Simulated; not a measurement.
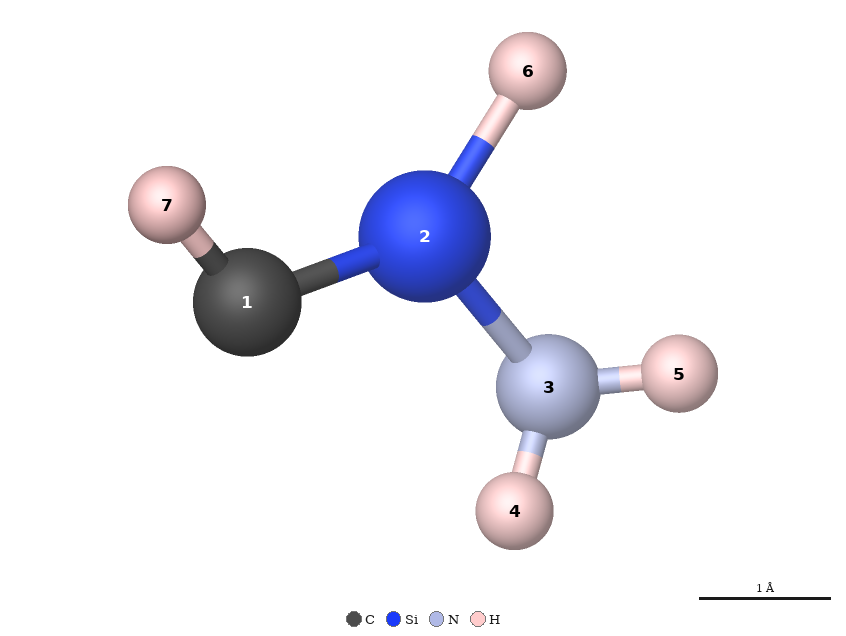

The view is orthographic, and the bar gives the scale. Charge −1, singlet. Computed geometry: PBE0-D4/def2-TZVPD optimisation. No frequency run is at hand to confirm it as a minimum.

Give an XYZ file in the frame of the picture: x to the right, y up, z towards the viewer, origin at the mean of the atomic positions.

```xyz
7
CH4NSi
C   -1.51  -0.03   0.94
Si  -0.15   0.47   0.08
N    0.80  -0.68  -0.85
H    0.54  -1.64  -0.64
H    1.81  -0.58  -0.78
H    0.64   1.75  -0.21
H   -2.13   0.72   1.45
```

Run time: the PBE0-D4/def2-TZVPD run behind this (7 atoms in its input) took 19 s of wall time on 2 threads of Intel Xeon 6975P-C. The host was shared, so the time is rough. The program was a development build.
